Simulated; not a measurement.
## Run report: Ac2O3, single-point calculation

System: Ac2O3 (P-3m1, 5 atoms in the cell).
Method: DFT, PBE, plane waves, PAW, no spin polarisation.

The structure was built on a prototype by a generator; it need not be a known phase.

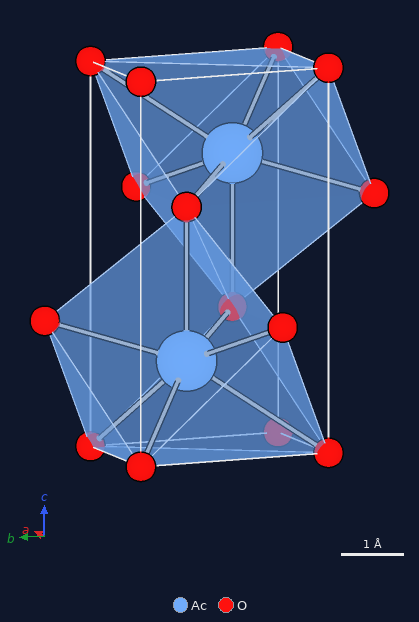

*The structure as given in the input (polyhedral view of the cell of the calculation, seen at an oblique angle; polyhedra are completed across the faces of the cell).*

**The input**
```yaml
crystal:
  lattice:
    - [4.082719861499, 1.815470357706e-33, -1.916827094227e-18]
    - [-2.04135993075, 3.535739116594, 9.584135471136e-19]
    - [-2.986706716673e-18, 1.453991676762e-33, 6.291602357976]
  atoms:
    - { symbol: Ac, position: [0.3333333333333, 0.6666666666667, 0.2449502673508] }
    - { symbol: Ac, position: [0.6666666666667, 0.3333333333333, 0.7550497326492] }
    - { symbol: O, position: [-1.220291725826e-35, -5.467132386447e-36, -5.473943983801e-20] }
    - { symbol: O, position: [0.3333333333333, 0.6666666666667, 0.6445659575631] }
    - { symbol: O, position: [0.6666666666667, 0.3333333333333, 0.3554340424369] }
basis:
  ecutwfc: 600
  ecutrho_ratio: 5
kpoints:
  mp_grid: { grid: [6, 6, 4], shift: [0.5, 0.5, 0.5] }
hamiltonian:
  xc: pbe
scf:
  occupations: { method: gaussian, width: 0.05 }
output:
  forces: true
  stress: true
```

Hardware: 8 threads of Arm Neoverse V2, 24 GiB of memory available, shared host.

Launch command:
```bash
dft run input.yaml --threads 8 --pin off --max-ram 12288MiB --backend cpu --events-out ev --progress --plain --runs-dir out
```

**Output**
```
Warning: crystal.symmetry: narrowed to the stabiliser of the k-point mesh — unitary ops 12 → 4; excluded 8 operations that carry a point of the 6×6×4 mesh (shift [0.5, 0.5, 0.5]) off the mesh (the run samples exactly the mesh kpoints.mp_grid names, as under crystal.symmetry.detect: false, and its converged state has the mesh's symmetry, not the crystal's; ε∞, the Born charges and the force constants of a linear response (`dielectric:` by the response, `phonons.method: dfpt`) are averaged over those of the crystal's operations that the state keeps within a tolerance, where `mesh_tensors`, `unaveraged_element` or `gamma_mean_max_change_ev_ang2` stands beside them; a row that `dielectric.field_direction` solves alone is averaged likewise, with nothing beside; a Γ-centred mesh of equal divisions is mapped onto itself by every operation and keeps the whole group, as does a half-shifted one under kpoints.further_shifts: images)
Engine: dft, aarch64-unknown-linux-gnu
Pseudopotentials: kind: paw
Pseudopotential: Ac, paw, valence charge 21, recommended cutoff 590 eV (normal), Ac.paw
Pseudopotential: O, paw, valence charge 6, recommended cutoff 420 eV (normal), O.paw
Functional definition: PBE
  parameter kappa = 0.804
  parameter beta = 0.06672455060314922
  exchange = pbe_x(kappa = kappa, mu = beta*pi^2/3)
  correlation = pbe_c(beta = beta)
Crystal: 5 atoms, lattice volume = 90.822 Å³
Basis set: ecut = 600 eV, 2995 PW (Γ), exchange–correlation on 80×80×120 points (8 copies of the dense FFT grid, shifted against one another)
Bands: 35, of which v1, the nominal top of the filled ones, is band 30 counted from 1 (29 counted from 0)
Symmetry: 4 space group operations
k-points: 42 of 144
Non-local potential: Ac, projectors of the file, l = 0: 3, l = 1: 3, l = 2: 3, l = 3: 3
Non-local potential: O, projectors of the file, l = 0: 2, l = 1: 2, l = 2: 1
PAW form: soft (Blöchl's): semilocal exchange-correlation on the pseudo side does not see the compensation charge
PAW one-centre angular grid: Ac, 590 points (default); XC on 64 Gauss nodes
PAW one-centre angular grid: O, 110 points (default); XC on 64 Gauss nodes
Initial density: superposition of atomic densities (chi_scale 0.1, normalization cell, long waves kept (reshape's long-wave potential 0.04 eV rms))
Initial wavefunctions: pseudopotential atomic-orbital guess
Functional: x = pbe(κ = 0.804, μ = 0.2195149727645171), c = pbe(β = 0.06672455060314922)
SCF iter   1: F=—  HF=-33782.261836 eV  |F-HF|=—  |Δ(HF+E_count)|=         —  Δρ=8.54e-2  dr2=6.87e0  ethr=3.10e-3  ⟨swp⟩=14.4  Hψ=8876  notcnv=0
preconditioner: auto → Resta (q_TF=auto, 2.546 Å⁻¹)  ε∞=4.5  [insulator: Δε(μ)=3.008 eV  Ē_g=12.470 eV  σ=0.050 eV  W_gap=1.00  n_scr=22 (ndim 8)  ℏωp=23.4 eV  f_vac=0.000  D(μ)=0.00/eV (n_scr^D=0)  ε∞_Penn≈4.5]
SCF iter   2: F=—  HF=-33780.933839 eV  |F-HF|=—  |Δ(HF+E_count)|=    1.33e0  Δρ=3.71e-2  dr2=1.64e0  ethr=3.10e-3  ⟨swp⟩=4.7  Hψ=3317  notcnv=0  defer=42
SCF iter   3: F=—  HF=-33780.642341 eV  |F-HF|=—  |Δ(HF+E_count)|=   2.91e-1  Δρ=1.87e-2  dr2=4.83e-1  ethr=2.73e-3  ⟨swp⟩=2.3  Hψ=2294  notcnv=0  defer=42
SCF iter   4: F=—  HF=-33780.575186 eV  |F-HF|=—  |Δ(HF+E_count)|=   6.72e-2  Δρ=1.21e-2  dr2=1.53e-1  ethr=8.05e-4  ⟨swp⟩=4.6  Hψ=3002  notcnv=0  defer=42
SCF iter   5: F=—  HF=-33780.552377 eV  |F-HF|=—  |Δ(HF+E_count)|=   2.28e-2  Δρ=2.98e-3  dr2=1.37e-2  ethr=2.56e-4  ⟨swp⟩=3.6  Hψ=2453  notcnv=0  defer=42
SCF iter   6: F=—  HF=-33780.558201 eV  |F-HF|=—  |Δ(HF+E_count)|=   5.82e-3  Δρ=9.59e-4  dr2=1.16e-3  ethr=2.29e-5  ⟨swp⟩=2.0  Hψ=2283  notcnv=0  defer=42
SCF iter   7: F=—  HF=-33780.559977 eV  |F-HF|=—  |Δ(HF+E_count)|=   1.78e-3  Δρ=2.03e-4  dr2=4.92e-5  ethr=1.94e-6  ⟨swp⟩=2.1  Hψ=2322  notcnv=0  defer=43
SCF iter   8: F=—  HF=-33780.560104 eV  |F-HF|=—  |Δ(HF+E_count)|=   1.27e-4  Δρ=6.33e-5  dr2=3.29e-6  ethr=8.20e-8  ⟨swp⟩=2.0  Hψ=2232  notcnv=0  defer=42
SCF iter   9: F=—  HF=-33780.560109 eV  |F-HF|=—  |Δ(HF+E_count)|=   5.62e-6  Δρ=1.63e-5  dr2=2.58e-7  ethr=5.48e-9  ⟨swp⟩=2.1  Hψ=2686  notcnv=0  defer=42
SCF iter  10: F=-33780.560110 eV  HF=-33780.560110 eV  |F-HF|=6.04e-10  |Δ(HF+E_count)|=   1.68e-7  Δρ=5.34e-6  dr2=1.60e-8  ethr=1.67e-10  ⟨swp⟩=5.0  Hψ=6209  notcnv=0
SCF 1 converged in 10 iterations: F = -33780.560110 eV  dr2 = 1.60e-8
  greatest PAW one-centre occupation: 0.994 electrons in one spin orbital (limit 2), on the Ac atom at site 1 (counted from 0), in its partial waves of l = 2
```

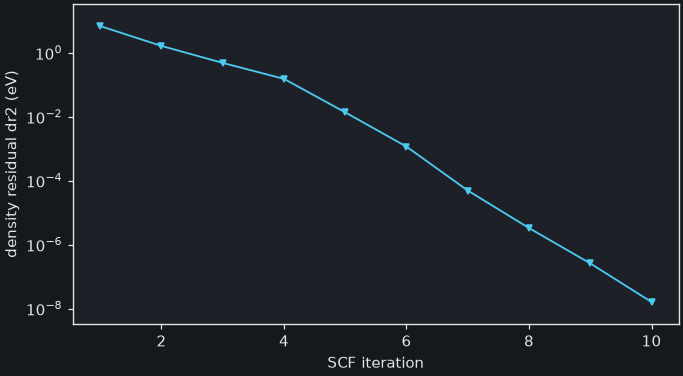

*Convergence of the self-consistent field: density residual dr2 against the SCF iteration.*

The residual falls at every step.

```
SCF converged after 10 iterations
Free energy (F): -33780.560110 eV
Harris-Foulkes:  -33780.560110 eV  (|F-HF|=6.04e-10)
Internal energy: -33780.560110 eV  (E = F + TS)
E sigma→0 (E₀):  -33780.560110 eV
Fermi energy:    13.950610 eV
--- Per-component energies (eV) ---
  E_band       = -1087.712007
  E_kinetic    = 1326.362470
  E_local      = -7012.754602  (includes V_loc(G=0)·N_el)
  E_nonlocal   = 1407.379375
  E_hartree    = 2453.232908
  E_xc         = -1462.906126
  E_vxc        = -734.845644  (∫ρ·V_xc dr)
  E_paw        = -23775.542370  (= ΣΔE_a)
  E_vpaw       = -980.326325  (= ΣTr[D̂ρ^β])
  E_aug_tail   = 0.001784  (compensation charges beyond the density's cutoff)
  E_ewald      = -6716.333548
  E_smearing   = -0.000000  (= −TS)
  E_closure    = -0.000000  (closes the sum)
  Σ components = -33780.560110   (vs F -33780.560110, Δ=0.00e0)
--- Forces (eV/Å), atoms counted from 1 ---
  atom   1  Ac     0.00001860    -0.00001074     0.00026439
  atom   2  Ac    -0.00001860     0.00001074    -0.00026439
  atom   3  O      0.00000000     0.00000000     0.00000000
  atom   4  O      0.00000916    -0.00000529     0.00015621
  atom   5  O     -0.00000916     0.00000529    -0.00015621
  max |Σ_I F_I| component: 0.00e0 eV/Å
--- Stress (GPa, compression-positive) ---
        2.262961       0.000102      -0.000085
        0.000102       2.263079       0.000049
       -0.000085       0.000049       2.264556
  P = ⅓ Tr σ = 2.2635 GPa (22.635 kbar)
```

**Key numbers**

| quantity | value |
| --- | --- |
| outcome | converged |
| space group (tolerance 0.01 Å) | P-3m1 (164) |
| electrons treated | 60 |
| free energy | −33780.5601 eV |
| Fermi energy | 13.951 eV |
| pressure | 2.26 GPa |
| largest force (length of the vector) | under 0.001 eV/Å |
| wall time | 2 s (CPU time 15 s) |
| peak memory | 0.8 GiB |

**Remarks**

Settings chosen away from the usual ones: kpoints.mp_grid.shift = [0.5, 0.5, 0.5]. The program warns: the k-point mesh lowers the symmetry that the run can use. Spin–orbit coupling is left out, which matters for Ac.
